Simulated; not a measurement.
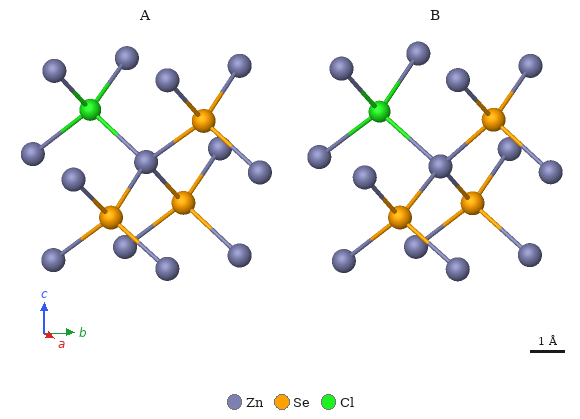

Two geometries of a defect cell of composition Zn32Se31Cl (cell charge +1), drawn at one scale. One is the start of a relaxation, the other its converged end. Style: ball-and-stick. Shown: the atoms within 4.2 Å of the atom that moves most (axes of the cell of the calculation (origin shifted)), slightly off an axis.

All numbers below come from an electronic-structure code, DFT, PBEsol, PAW, plane waves. Settings: plane-wave cutoff 420 eV; k-point mesh 1 × 1 × 1; mesh shifted by (0.25, 0.25, 0.25); no spin polarisation; atoms relaxed in a fixed cell; force threshold 0.03 eV/Å; at most 80 steps.

> Which of the two is the end point?

Structure B is the relaxed one. Over 3 geometry steps the energy falls by 0.623 eV per cell of the calculation. Largest force component: 0.68 eV/Å at the start, 0.028 eV/Å at the end. A Zn atom moves most: 0.18 Å along [2 3 −3]. Largest moves by element: Zn 0.18 Å, Se 0.06 Å, Cl 0.06 Å. The cell stays as it was. Near-neighbour distances that change, for instance: Cl–Zn 2.408 → 2.598 Å, Cl–Zn 2.431 → 2.602 Å, Cl–Zn 2.494 → 2.584 Å, Se–Zn 2.490 → 2.404 Å. Bond angles that change, for instance: Se–Zn–Cl 111.1° → 105.4°, Se–Zn–Se 108.2° → 113.2°, Zn–Se–Zn 110.1° → 105.2°. The run took 6.8 s on 1 × NVIDIA GB300 Max-Q with 8 threads of Arm Neoverse-V2, peak memory 2.3 GiB.

Limits of the set-up: the cell is charged, on a uniform background, and energies carry no finite-size correction.
